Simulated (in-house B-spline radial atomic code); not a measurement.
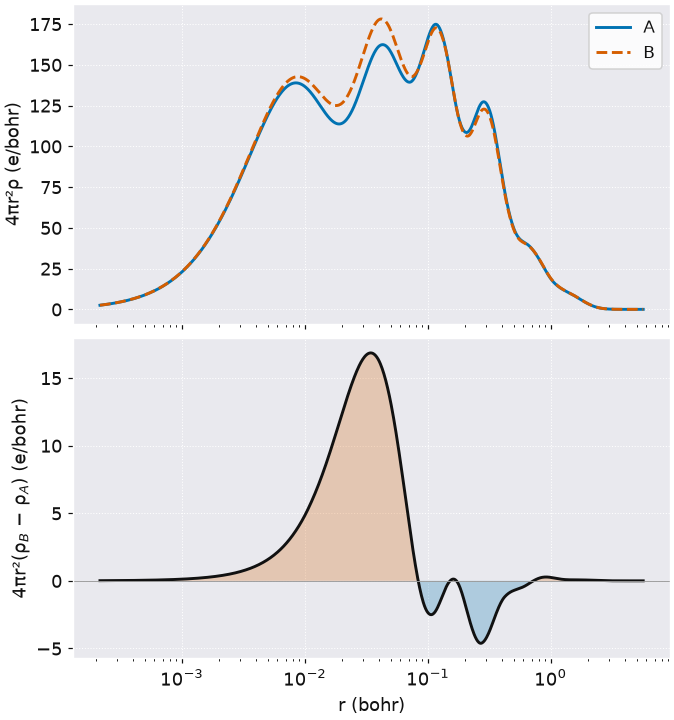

The U⁷⁺ ion was computed in two configurations: [He] 2s2 2p5 3s2 3p6 3d10 4s2 4p6 4d10 4f14 5s2 5p6 5d10 6s2 6p6 (2p1/2: 1, 2p3/2: 4); [Kr] 4d9 4f14 5s2 5p6 5d10 6s2 6p6 (4d3/2: 4, 4d5/2: 5). All numbers are computed, not measured: Dirac-Hartree-Fock, average of configuration, Fermi nucleus, basis-set limit (an in-house B-spline radial code).

The plot shows both radial densities and the radial density of run B less that of run A; on the logarithmic r axis, areas aren't charges.

Which run is A and which is B? Where does the charge move?

Answer. A is [He] 2s2 2p5 3s2 3p6 3d10 4s2 4p6 4d10 4f14 5s2 5p6 5d10 6s2 6p6 (2p1/2: 1, 2p3/2: 4); B is [Kr] 4d9 4f14 5s2 5p6 5d10 6s2 6p6 (4d3/2: 4, 4d5/2: 5). B holds 0.96 electrons more than A where the difference is positive (most at r = 0.034 bohr) and 0.96 electrons fewer where it is negative (most at r = 0.27 bohr), with no net change. The energy of B less that of A is −20.31 keV.

Run times: of two timed runs behind this, the shorter took 1.1 s of wall time and the longer 1.2 s, on one thread (processor not recorded).
